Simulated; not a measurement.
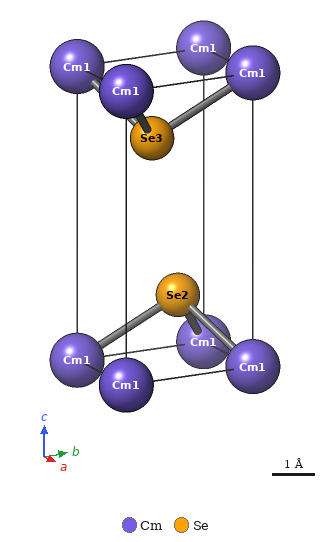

*The structure as given in the input (ball-and-stick view of the cell of the calculation, seen slightly off an axis; atoms are numbered from 1 in the order of the input).*

Near neighbours in the crystal (not all of them lie inside the picture): Cm has 6 Se at 2.91 Å; Se has 3 Cm at 2.91 Å.

## Run report: CmSe2, geometry relaxation (part 1 of 3)

System: CmSe2 (P-3m1, 3 atoms in the cell).
Method: DFT PBE+U, scalar-relativistic, plane waves, PAW, Ueff = 2 eV on Cm f, spin-polarised.

The structure was built on a prototype by a generator; it need not be a known phase. It belongs to a series of runs on one base structure; here: volume × 1.070. Figures and captions count atoms from 1; the log counts them from 0 in places.

### Log
```
Cm: projections on atomic orbitals take those of the free atom [Xe 4f14 5d10] 5f7 6s2 6p6 6d1 7s2, of charge +0.00 (hamiltonian.pseudopotentials.projection_atoms); the dataset's partial waves leave at most 1.5e-4 of an orbital's norm unspanned inside its sphere
Se: projections on atomic orbitals take those of the free atom [Ar] 3d10 4s2 4p4, of charge +0.00 (hamiltonian.pseudopotentials.projection_atoms); the dataset's partial waves leave at most 2.3e-6 of an orbital's norm unspanned inside its sphere
hamiltonian.hubbard.sites[].starting_ns: atoms 0 take their starting occupation matrices from start.occupation_matrices, whose run converged (SHA-256 )
Engine: dft, aarch64-unknown-linux-gnu
Pseudopotentials: kind: paw
Pseudopotential: Cm, paw, valence charge 18, recommended cutoff 420 eV (normal), Cm.paw
Pseudopotential: Se, paw, valence charge 16, recommended cutoff 420 eV (normal), Se.paw
Functional definition: PBE
  parameter kappa = 0.804
  parameter beta = 0.06672455060314922
  exchange = pbe_x(kappa = kappa, mu = beta*pi^2/3)
  correlation = pbe_c(beta = beta)
Crystal: 3 atoms, lattice volume = 116.056 Å³
Basis set: ecut = 420 eV, 2273 PW (Γ), exchange–correlation on 60×60×96 points (8 copies of the dense FFT grid, shifted against one another)
Bands: 35, of which v1, the nominal top of the filled ones, is band 25 counted from 1 (24 counted from 0)
Symmetry: 12 space group operations
Space group: P-3m1 (ITA 164), of the structure as read, at distance tolerance 4.9e-5 Å
Magnetic group: BNS 164.85 (UNI 1315), of the structure as read, at distance tolerance 4.9e-5 Å
k-points: 35 of 256
Non-local potential: Cm, projectors of the file, l = 0: 3, l = 1: 2, l = 2: 2, l = 3: 3
Non-local potential: Se, projectors of the file, l = 0: 2, l = 1: 2, l = 2: 3, l = 3: 1
PAW form: soft (Blöchl's): semilocal exchange-correlation on the pseudo side does not see the compensation charge
PAW one-centre angular grid: Cm, 590 points (default); XC on 64 Gauss nodes
PAW one-centre angular grid: Se, 590 points (default); XC on 64 Gauss nodes
Initial density: superposition of atomic densities (chi_scale 0.1, normalization cell, long waves kept (reshape's long-wave potential 0.17 eV rms))
Starting moments: Σ|m| = 7.31 μB on 1 of 3 sites
Initial wavefunctions: pseudopotential atomic-orbital guess
Functional: x = pbe(κ = 0.804, μ = 0.2195149727645171), c = pbe(β = 0.06672455060314922)
SCF iter   1: F=—  HF=-27148.747469 eV  |F-HF|=—  |Δ(HF+E_count)|=         —  Δρ=3.58e-1 (↑1.09e-1 ↓3.58e-1)  dr2=4.02e2  dr2_m=1.92e1  M=1.565 μB ∫|m|=1.578 μB  β_m=0.30  ethr=3.10e-3  ⟨swp⟩=6.4  Hψ=9493  notcnv=0
preconditioner: auto → none  [metal: Δε(μ)=0.015 eV  Ē_g=8.005 eV  σ=0.050 eV  W_gap=0.17  n_scr=22 (ndim 8)  ℏωp=16.2 eV  f_vac=0.236  D(μ)=3.24/eV (n_scr^D=22)  sad-step TF]
SCF iter   2: F=—  HF=-27145.563858 eV  |F-HF|=—  |Δ(HF+E_count)|=    3.18e0  Δρ=1.72e-1 (↑6.79e-2 ↓1.72e-1)  dr2=6.68e1  dr2_m=3.22e0  M=6.000 μB ∫|m|=6.194 μB  β_m=1.00  ethr=3.10e-3  ⟨swp⟩=4.8  Hψ=7493  notcnv=0  defer=172
SCF iter   3: F=—  HF=-27135.973971 eV  |F-HF|=—  |Δ(HF+E_count)|=    9.59e0  Δρ=9.86e-2 (↑3.78e-2 ↓9.86e-2)  dr2=2.49e1  dr2_m=1.06e0  M=6.000 μB ∫|m|=6.595 μB  β_m=1.00  ethr=3.10e-3  ⟨swp⟩=4.0  Hψ=6067  notcnv=0  defer=124
SCF iter   4: F=—  HF=-27133.155305 eV  |F-HF|=—  |Δ(HF+E_count)|=    2.82e0  Δρ=5.24e-2 (↑9.10e-3 ↓5.24e-2)  dr2=4.48e0  dr2_m=6.20e-1  M=6.000 μB ∫|m|=7.381 μB  β_m=1.00  ethr=3.10e-3  ⟨swp⟩=3.0  Hψ=5222  notcnv=0  defer=190
SCF iter   5: F=—  HF=-27133.427208 eV  |F-HF|=—  |Δ(HF+E_count)|=   2.72e-1  Δρ=1.28e-2 (↑1.20e-2 ↓1.28e-2)  dr2=4.90e-2  dr2_m=1.48e-1  M=6.000 μB ∫|m|=7.748 μB  β_m=1.00  ethr=3.10e-3  ⟨swp⟩=2.6  Hψ=4413  notcnv=0  defer=195
SCF iter   6: F=—  HF=-27134.162536 eV  |F-HF|=—  |Δ(HF+E_count)|=   7.35e-1  Δρ=1.85e-3 (↑1.55e-3 ↓1.85e-3)  dr2=8.77e-3  dr2_m=1.02e-3  M=6.000 μB ∫|m|=7.809 μB  β_m=0.30  ethr=9.80e-5  ⟨swp⟩=2.5  Hψ=5063  notcnv=0  defer=195
Mixer restart at iter 6: flushing history
spin-set hold released at iteration 6 (site moments contracting): the magnetisation degrees of freedom join the quasi-Newton model from the next iteration; the mixer history was flushed
SCF iter   7: F=—  HF=-27135.001434 eV  |F-HF|=—  |Δ(HF+E_count)|=   8.39e-1  Δρ=1.47e-3 (↑1.47e-3 ↓1.09e-3)  dr2=2.65e-3  dr2_m=7.86e-4  M=6.000 μB ∫|m|=7.826 μB  β_m=0.30  ethr=1.75e-5  ⟨swp⟩=2.5  Hψ=4361  notcnv=0  defer=195
Mixer restart at iter 7: flushing history
SCF iter   8: F=—  HF=-27135.809121 eV  |F-HF|=—  |Δ(HF+E_count)|=         —  Δρ=9.62e-4 (↑9.62e-4 ↓9.62e-4)  dr2=5.84e-3  dr2_m=4.53e-4  M=6.000 μB ∫|m|=7.864 μB  β_m=0.30  ethr=5.31e-6  ⟨swp⟩=3.5  Hψ=6078  notcnv=0  defer=195
SCF iter   9: F=—  HF=-27135.808657 eV  |F-HF|=—  |Δ(HF+E_count)|=   4.63e-4  Δρ=5.82e-4 (↑5.27e-4 ↓5.82e-4)  dr2=8.61e-4  dr2_m=1.80e-4  M=6.000 μB ∫|m|=7.868 μB  β_m=0.27  ethr=5.31e-6  ⟨swp⟩=2.0  Hψ=4138  notcnv=0  defer=195
SCF iter  10: F=—  HF=-27135.808768 eV  |F-HF|=—  |Δ(HF+E_count)|=   1.11e-4  Δρ=4.33e-4 (↑3.20e-4 ↓4.33e-4)  dr2=2.41e-5  dr2_m=1.29e-4  M=6.000 μB ∫|m|=7.869 μB  β_m=0.59  ethr=1.72e-6  ⟨swp⟩=2.1  Hψ=3530  notcnv=0  defer=195
SCF iter  11: F=—  HF=-27135.809269 eV  |F-HF|=—  |Δ(HF+E_count)|=   5.01e-4  Δρ=4.26e-5 (↑4.26e-5 ↓3.76e-5)  dr2=1.96e-6  dr2_m=1.38e-6  M=6.000 μB ∫|m|=7.875 μB  β_m=0.64  ethr=4.82e-8  ⟨swp⟩=2.0  Hψ=4131  notcnv=0  defer=195
SCF iter  12: F=—  HF=-27135.809271 eV  |F-HF|=—  |Δ(HF+E_count)|=   2.02e-6  Δρ=1.82e-5 (↑1.81e-5 ↓1.82e-5)  dr2=7.09e-7  dr2_m=2.92e-7  M=6.000 μB ∫|m|=7.876 μB  β_m=0.62  ethr=3.92e-9  ⟨swp⟩=2.0  Hψ=4006  notcnv=0  defer=195
SCF iter  13: F=-27135.809271 eV  HF=-27135.809271 eV  |F-HF|=3.71e-8  |Δ(HF+E_count)|=   2.97e-7  Δρ=6.69e-6 (↑6.69e-6 ↓5.82e-6)  dr2=2.91e-8  dr2_m=3.86e-8  M=6.000 μB ∫|m|=7.876 μB  ethr=2.00e-10  ⟨swp⟩=9.9  Hψ=11690  notcnv=0
SCF 1 converged in 13 iterations: F = -27135.809271 eV  dr2 = 2.91e-8
  greatest PAW one-centre occupation: 1.000 electrons in one spin orbital (limit 2), on the Se atom at site 2 (counted from 0), in its partial waves of l = 2
relax step   1: F+E_penalty+E_count = -27135.80927103 eV  Δ(F+E_penalty+E_count) = +0.000e0 eV  max|allowed force component| = 1.847e-1 eV/Å  Δτ_max = 0.0000 Å  P = -1.186 GPa  Ω = 116.056 Å³  fix = [volume]  reactions: volume -1.186 GPa  (13 SCF iters, dr2 threshold 1.00e-7 eV, accepted)
Basis set: ecut = 420 eV, 2249 PW (Γ), exchange–correlation on 60×60×96 points (8 copies of the dense FFT grid, shifted against one another)
Initial density: handed on by an earlier stage of this run
Starting moments: Σ|m| = 7.31 μB on 1 of 3 sites; this step starts from the density that it was given
Initial wavefunctions: those handed on with the density
iter 1 solved again at ethr=4.89e-5 eV; its pass at ethr=3.10e-3 eV (dr2=2.45e-2 eV) is discarded
SCF iter   1: F=—  HF=-27135.821089 eV  |F-HF|=—  |Δ(HF+E_count)|=         —  Δρ=3.45e-3 (↑2.43e-3 ↓3.45e-3)  dr2=2.32e-2  dr2_m=2.45e-3  M=6.000 μB ∫|m|=7.841 μB  β_m=0.30  ethr=4.89e-5  ⟨swp⟩=1.2  Hψ=10214  notcnv=0
preconditioner: auto → none  [metal: Δε(μ)=0.027 eV  Ē_g=11.472 eV  σ=0.050 eV  W_gap=0.29  n_scr=22 (ndim 8)  ℏωp=18.2 eV  f_vac=0.283  D(μ)=2.37/eV (n_scr^D=22)]
SCF iter   2: F=—  HF=-27135.815227 eV  |F-HF|=—  |Δ(HF+E_count)|=   5.86e-3  Δρ=2.13e-3 (↑1.35e-3 ↓2.13e-3)  dr2=5.19e-3  dr2_m=1.30e-3  M=6.000 μB ∫|m|=7.839 μB  β_m=0.42  ethr=4.64e-5  ⟨swp⟩=2.0  Hψ=3515  notcnv=0
SCF iter   3: F=—  HF=-27135.814729 eV  |F-HF|=—  |Δ(HF+E_count)|=   4.98e-4  Δρ=7.58e-4 (↑7.58e-4 ↓7.41e-4)  dr2=1.28e-3  dr2_m=2.96e-4  M=6.000 μB ∫|m|=7.836 μB  β_m=0.42  ethr=1.04e-5  ⟨swp⟩=2.4  Hψ=4447  notcnv=0
SCF iter   4: F=—  HF=-27135.814872 eV  |F-HF|=—  |Δ(HF+E_count)|=   1.43e-4  Δρ=3.79e-4 (↑2.59e-4 ↓3.79e-4)  dr2=2.62e-4  dr2_m=6.87e-5  M=6.000 μB ∫|m|=7.835 μB  β_m=0.40  ethr=2.56e-6  ⟨swp⟩=2.0  Hψ=3709  notcnv=0
SCF iter   5: F=—  HF=-27135.814952 eV  |F-HF|=—  |Δ(HF+E_count)|=   8.02e-5  Δρ=1.59e-4 (↑1.57e-4 ↓1.59e-4)  dr2=1.04e-5  dr2_m=2.18e-5  M=6.000 μB ∫|m|=7.834 μB  β_m=0.58  ethr=5.24e-7  ⟨swp⟩=2.0  Hψ=3287  notcnv=0
SCF iter   6: F=—  HF=-27135.815018 eV  |F-HF|=—  |Δ(HF+E_count)|=   6.59e-5  Δρ=3.18e-5 (↑3.18e-5 ↓2.83e-5)  dr2=4.68e-7  dr2_m=7.44e-7  M=6.000 μB ∫|m|=7.833 μB  β_m=0.61  ethr=2.08e-8  ⟨swp⟩=2.1  Hψ=4143  notcnv=0
SCF iter   7: F=—  HF=-27135.815021 eV  |F-HF|=—  |Δ(HF+E_count)|=   2.29e-6  Δρ=8.44e-6 (↑8.44e-6 ↓8.33e-6)  dr2=2.13e-8  dr2_m=6.20e-8  M=6.000 μB ∫|m|=7.833 μB  β_m=0.61  ethr=6.00e-10  ⟨swp⟩=6.2  Hψ=9465  notcnv=0
Mixer restart at iter 7: flushing history
SCF iter   8: F=—  HF=-27135.815022 eV  |F-HF|=—  |Δ(HF+E_count)|=         —  Δρ=7.59e-6 (↑7.49e-6 ↓7.59e-6)  dr2=2.33e-8  dr2_m=4.91e-8  M=6.000 μB ∫|m|=7.833 μB  β_m=0.61  ethr=4.25e-11  ⟨swp⟩=2.0  Hψ=2758  notcnv=0
SCF iter   9: F=—  HF=-27135.815133 eV  |F-HF|=—  |Δ(HF+E_count)|=   1.11e-4  Δρ=2.30e-5 (↑1.79e-5 ↓2.30e-5)  dr2=1.37e-7  dr2_m=4.34e-7  M=6.000 μB ∫|m|=7.832 μB  β_m=0.80  ethr=4.25e-11  ⟨swp⟩=4.4  Hψ=7126  notcnv=0
SCF iter  10: F=—  HF=-27135.815159 eV  |F-HF|=—  |Δ(HF+E_count)|=   2.54e-5  Δρ=2.30e-5 (↑2.30e-5 ↓4.46e-6)  dr2=1.74e-6  dr2_m=1.37e-7  M=6.000 μB ∫|m|=7.831 μB  β_m=0.82  ethr=4.25e-11  ⟨swp⟩=5.6  Hψ=9274  notcnv=0
SCF iter  11: F=—  HF=-27135.815160 eV  |F-HF|=—  |Δ(HF+E_count)|=   7.53e-7  Δρ=2.22e-5 (↑1.97e-5 ↓2.22e-5)  dr2=4.65e-6  dr2_m=9.91e-9  M=6.000 μB ∫|m|=7.831 μB  β_m=0.59  ethr=4.25e-11  ⟨swp⟩=3.1  Hψ=5185  notcnv=0  recentre
SCF iter  12: F=-27135.815159 eV  HF=-27135.815159 eV  |F-HF|=1.85e-9  |Δ(HF+E_count)|=   9.80e-7  Δρ=1.39e-6 (↑1.39e-6 ↓8.99e-7)  dr2=3.20e-9  dr2_m=1.00e-9  M=6.000 μB ∫|m|=7.830 μB  ethr=4.25e-11  ⟨swp⟩=1.1  Hψ=7919  notcnv=0
SCF 2 converged in 12 iterations: F = -27135.815159 eV  dr2 = 3.20e-9
relax step   2: F+E_penalty+E_count = -27135.81515857 eV  Δ(F+E_penalty+E_count) = -5.888e-3 eV  max|allowed force component| = 1.297e-1 eV/Å  Δτ_max = 0.0735 Å  P = +0.214 GPa  Ω = 116.056 Å³  fix = [volume]  reactions: volume +0.214 GPa  (12 SCF iters, dr2 threshold 3.00e-7 eV, accepted)
iter 1 solved again at ethr=8.21e-6 eV; its pass at ethr=3.10e-3 eV (dr2=4.11e-3 eV) is discarded
SCF iter   1: F=—  HF=-27135.820238 eV  |F-HF|=—  |Δ(HF+E_count)|=         —  Δρ=1.37e-3 (↑9.74e-4 ↓1.37e-3)  dr2=3.98e-3  dr2_m=3.61e-4  M=6.000 μB ∫|m|=7.843 μB  β_m=0.30  ethr=8.21e-6  ⟨swp⟩=2.0  Hψ=9366  notcnv=0
preconditioner: auto → none  [metal: Δε(μ)=0.006 eV  Ē_g=11.445 eV  σ=0.050 eV  W_gap=0.07  n_scr=22 (ndim 8)  ℏωp=18.2 eV  f_vac=0.277  D(μ)=2.92/eV (n_scr^D=22)]
SCF iter   2: F=—  HF=-27135.819241 eV  |F-HF|=—  |Δ(HF+E_count)|=   9.97e-4  Δρ=8.37e-4 (↑5.50e-4 ↓8.37e-4)  dr2=8.67e-4  dr2_m=1.96e-4  M=6.000 μB ∫|m|=7.843 μB  β_m=0.41  ethr=7.96e-6  ⟨swp⟩=2.0  Hψ=2923  notcnv=0
SCF iter   3: F=—  HF=-27135.819168 eV  |F-HF|=—  |Δ(HF+E_count)|=   7.30e-5  Δρ=3.31e-4 (↑3.31e-4 ↓2.97e-4)  dr2=2.34e-4  dr2_m=5.03e-5  M=6.000 μB ∫|m|=7.844 μB  β_m=0.41  ethr=1.73e-6  ⟨swp⟩=2.8  Hψ=3730  notcnv=0
SCF iter   4: F=—  HF=-27135.819189 eV  |F-HF|=—  |Δ(HF+E_count)|=   2.10e-5  Δρ=1.54e-4 (↑1.18e-4 ↓1.54e-4)  dr2=4.37e-5  dr2_m=1.22e-5  M=6.000 μB ∫|m|=7.845 μB  β_m=0.40  ethr=4.68e-7  ⟨swp⟩=2.1  Hψ=3459  notcnv=0
SCF iter   5: F=—  HF=-27135.819206 eV  |F-HF|=—  |Δ(HF+E_count)|=   1.68e-5  Δρ=6.81e-5 (↑6.81e-5 ↓6.07e-5)  dr2=2.08e-6  dr2_m=3.54e-6  M=6.000 μB ∫|m|=7.845 μB  β_m=0.59  ethr=8.74e-8  ⟨swp⟩=2.0  Hψ=3275  notcnv=0
SCF iter   6: F=—  HF=-27135.819217 eV  |F-HF|=—  |Δ(HF+E_count)|=   1.12e-5  Δρ=1.29e-5 (↑1.29e-5 ↓1.06e-5)  dr2=7.28e-8  dr2_m=1.15e-7  M=6.000 μB ∫|m|=7.846 μB  β_m=0.62  ethr=4.15e-9  ⟨swp⟩=2.0  Hψ=4132  notcnv=0
SCF iter   7: F=—  HF=-27135.819217 eV  |F-HF|=—  |Δ(HF+E_count)|=   3.42e-7  Δρ=3.50e-6 (↑3.50e-6 ↓3.30e-6)  dr2=3.84e-9  dr2_m=1.05e-8  M=6.000 μB ∫|m|=7.846 μB  β_m=0.62  ethr=1.46e-10  ⟨swp⟩=1.3  Hψ=7924  notcnv=0
Mixer restart at iter 7: flushing history
SCF iter   8: F=—  HF=-27135.819218 eV  |F-HF|=—  |Δ(HF+E_count)|=         —  Δρ=3.13e-6 (↑3.13e-6 ↓3.01e-6)  dr2=3.87e-9  dr2_m=8.47e-9  M=6.000 μB ∫|m|=7.846 μB  β_m=0.62  ethr=7.68e-12  ⟨swp⟩=2.0  Hψ=2673  notcnv=0
SCF iter   9: F=—  HF=-27135.819240 eV  |F-HF|=—  |Δ(HF+E_count)|=   2.26e-5  Δρ=9.85e-6 (↑6.91e-6 ↓9.85e-6)  dr2=4.06e-8  dr2_m=7.25e-8  M=6.000 μB ∫|m|=7.846 μB  β_m=0.81  ethr=7.68e-12  ⟨swp⟩=3.1  Hψ=5559  notcnv=0
SCF iter  10: F=—  HF=-27135.819245 eV  |F-HF|=—  |Δ(HF+E_count)|=   4.80e-6  Δρ=1.14e-5 (↑1.14e-5 ↓3.08e-6)  dr2=5.61e-7  dr2_m=2.44e-8  M=6.000 μB ∫|m|=7.847 μB  β_m=0.75  ethr=7.68e-12  ⟨swp⟩=5.0  Hψ=9207  notcnv=0
SCF iter  11: F=—  HF=-27135.819245 eV  |F-HF|=—  |Δ(HF+E_count)|=  9.53e-10  Δρ=8.33e-6 (↑5.27e-6 ↓8.33e-6)  dr2=4.90e-7  dr2_m=3.65e-9  M=6.000 μB ∫|m|=7.847 μB  β_m=0.60  ethr=7.68e-12  ⟨swp⟩=3.1  Hψ=5187  notcnv=0
SCF iter  12: F=-27135.819245 eV  HF=-27135.819245 eV  |F-HF|=5.18e-8  |Δ(HF+E_count)|=   8.81e-8  Δρ=2.83e-6 (↑1.44e-6 ↓2.83e-6)  dr2=5.62e-8  dr2_m=6.72e-10  M=6.000 μB ∫|m|=7.847 μB  ethr=7.68e-12  ⟨swp⟩=1.4  Hψ=7637  notcnv=0
SCF 3 converged in 12 iterations: F = -27135.819245 eV  dr2 = 5.62e-8
relax step   3: F+E_penalty+E_count = -27135.81924485 eV  Δ(F+E_penalty+E_count) = -4.086e-3 eV  max|allowed force component| = 1.166e-3 eV/Å  Δτ_max = 0.0290 Å  P = -0.295 GPa  Ω = 116.056 Å³  energy of the carried Pulay correction = +7.949e-18 eV  fix = [volume]  reactions: volume -0.295 GPa  (12 SCF iters, dr2 threshold 3.00e-7 eV, accepted)
Basis set: ecut = 420 eV, 2263 PW (Γ), exchange–correlation on 60×60×96 points (8 copies of the dense FFT grid, shifted against one another)
iter 1 solved again at ethr=1.63e-7 eV; its pass at ethr=3.10e-3 eV (dr2=8.14e-5 eV) is discarded
SCF iter   1: F=—  HF=-27135.819630 eV  |F-HF|=—  |Δ(HF+E_count)|=         —  Δρ=3.13e-4 (↑3.13e-4 ↓2.88e-4)  dr2=6.34e-5  dr2_m=7.95e-5  M=6.000 μB ∫|m|=7.846 μB  β_m=0.30  ethr=1.63e-7  ⟨swp⟩=3.4  Hψ=11966  notcnv=0
preconditioner: auto → none  [metal: Δε(μ)=0.015 eV  Ē_g=11.448 eV  σ=0.050 eV  W_gap=0.17  n_scr=22 (ndim 8)  ℏωp=18.2 eV  f_vac=0.277  D(μ)=3.21/eV (n_scr^D=22)]
SCF iter   2: F=—  HF=-27135.819658 eV  |F-HF|=—  |Δ(HF+E_count)|=   2.88e-5  Δρ=2.19e-4 (↑2.19e-4 ↓2.07e-4)  dr2=1.70e-5  dr2_m=4.24e-5  M=6.000 μB ∫|m|=7.845 μB  β_m=0.53  ethr=1.27e-7  ⟨swp⟩=2.0  Hψ=2966  notcnv=0
SCF iter   3: F=—  HF=-27135.819703 eV  |F-HF|=—  |Δ(HF+E_count)|=   4.46e-5  Δρ=6.36e-5 (↑6.02e-5 ↓6.36e-5)  dr2=8.90e-6  dr2_m=3.48e-6  M=6.000 μB ∫|m|=7.845 μB  β_m=0.51  ethr=3.40e-8  ⟨swp⟩=2.0  Hψ=4200  notcnv=0
SCF iter   4: F=—  HF=-27135.819706 eV  |F-HF|=—  |Δ(HF+E_count)|=   3.26e-6  Δρ=3.18e-5 (↑3.18e-5 ↓2.43e-5)  dr2=4.62e-6  dr2_m=3.02e-7  M=6.000 μB ∫|m|=7.845 μB  β_m=0.41  ethr=1.78e-8  ⟨swp⟩=2.0  Hψ=3541  notcnv=0
SCF iter   5: F=—  HF=-27135.819706 eV  |F-HF|=—  |Δ(HF+E_count)|=   6.46e-7  Δρ=1.00e-5 (↑7.88e-6 ↓1.00e-5)  dr2=5.52e-8  dr2_m=6.84e-8  M=6.000 μB ∫|m|=7.845 μB  β_m=0.55  ethr=9.24e-9  ⟨swp⟩=2.0  Hψ=3256  notcnv=0
SCF iter   6: F=—  HF=-27135.819706 eV  |F-HF|=—  |Δ(HF+E_count)|=   1.51e-7  Δρ=3.18e-6 (↑3.18e-6 ↓2.73e-6)  dr2=2.65e-9  dr2_m=8.72e-9  M=6.000 μB ∫|m|=7.845 μB  β_m=0.69  ethr=1.10e-10  ⟨swp⟩=2.0  Hψ=4206  notcnv=0
SCF iter   7: F=—  HF=-27135.819706 eV  |F-HF|=—  |Δ(HF+E_count)|=   2.29e-8  Δρ=1.05e-6 (↑1.05e-6 ↓8.96e-7)  dr2=6.59e-10  dr2_m=9.12e-10  M=6.000 μB ∫|m|=7.845 μB  β_m=0.69  ethr=5.31e-12  ⟨swp⟩=2.0  Hψ=8150  notcnv=0
Mixer restart at iter 7: flushing history
SCF iter   8: F=—  HF=-27135.819706 eV  |F-HF|=—  |Δ(HF+E_count)|=         —  Δρ=9.32e-7 (↑9.32e-7 ↓7.87e-7)  dr2=7.00e-10  dr2_m=6.94e-10  M=6.000 μB ∫|m|=7.845 μB  β_m=0.69  ethr=1.32e-12  ⟨swp⟩=1.1  Hψ=2455  notcnv=0
SCF iter   9: F=—  HF=-27135.819706 eV  |F-HF|=—  |Δ(HF+E_count)|=   5.66e-7  Δρ=8.70e-7 (↑7.05e-7 ↓8.70e-7)  dr2=1.64e-9  dr2_m=4.49e-10  M=6.000 μB ∫|m|=7.845 μB  β_m=0.85  ethr=1.32e-12  ⟨swp⟩=3.0  Hψ=6151  notcnv=0
SCF iter  10: F=-27135.819706 eV  HF=-27135.819706 eV  |F-HF|=2.02e-8  |Δ(HF+E_count)|=   7.71e-8  Δρ=1.78e-6 (↑1.78e-6 ↓1.11e-6)  dr2=1.98e-8  dr2_m=2.13e-10  M=6.000 μB ∫|m|=7.845 μB  ethr=1.32e-12  ⟨swp⟩=3.8  Hψ=6227  notcnv=0
SCF 4 converged in 10 iterations: F = -27135.819706 eV  dr2 = 1.98e-8
relax step   4: F+E_penalty+E_count = -27135.81970641 eV  Δ(F+E_penalty+E_count) = -4.616e-4 eV  max|allowed force component| = 2.765e-3 eV/Å  Δτ_max = 0.0011 Å  P = -0.267 GPa  Ω = 116.056 Å³  energy of the carried Pulay correction = +7.949e-18 eV  fix = [volume]  reactions: volume -0.267 GPa  (10 SCF iters, dr2 threshold 4.96e-8 eV, accepted)
Basis set: ecut = 420 eV, 2251 PW (Γ), exchange–correlation on 60×60×96 points (8 copies of the dense FFT grid, shifted against one another)
iter 1 solved again at ethr=3.37e-7 eV; its pass at ethr=3.10e-3 eV (dr2=1.69e-4 eV) is discarded
```
